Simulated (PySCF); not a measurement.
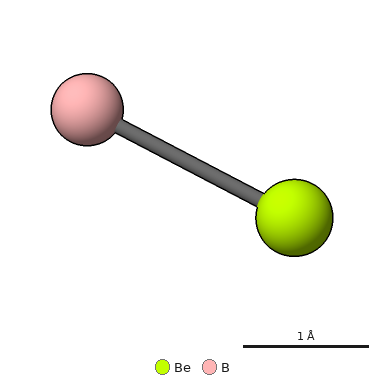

A diatomic species, drawn at its r2SCAN/def2-TZVPP (UKS) bond length. Charge 0, doublet. Singly occupied orbitals: π↑. Program: PySCF 2.14.0; Be def2-TZVPP, B def2-TZVPP; non-relativistic.

Give the equilibrium distance, the harmonic wavenumber and the dissociation energy to ground-configuration atoms with PW91/def2-TZVPP (UKS); r2SCAN/def2-TZVPP (UKS); r2SCANh/def2-TZVPP (UKS); wB97X-V/def2-TZVPP (UKS).

The species is BeB.

| level | r_e (Å) | ω_e (cm⁻¹) | D_e (eV) |
| --- | --- | --- | --- |
| PW91/def2-TZVPP (UKS) | 1.918 | 658 | 1.42 |
| r2SCAN/def2-TZVPP (UKS) | 1.905 | 691 | 1.51 |
| r2SCANh/def2-TZVPP (UKS) | 1.901 | 697 | 1.46 |
| wB97X-V/def2-TZVPP (UKS) | 1.905 | 677 | 0.87 |

The determinant isn't a pure spin state (⟨S²⟩ up to 1.48).
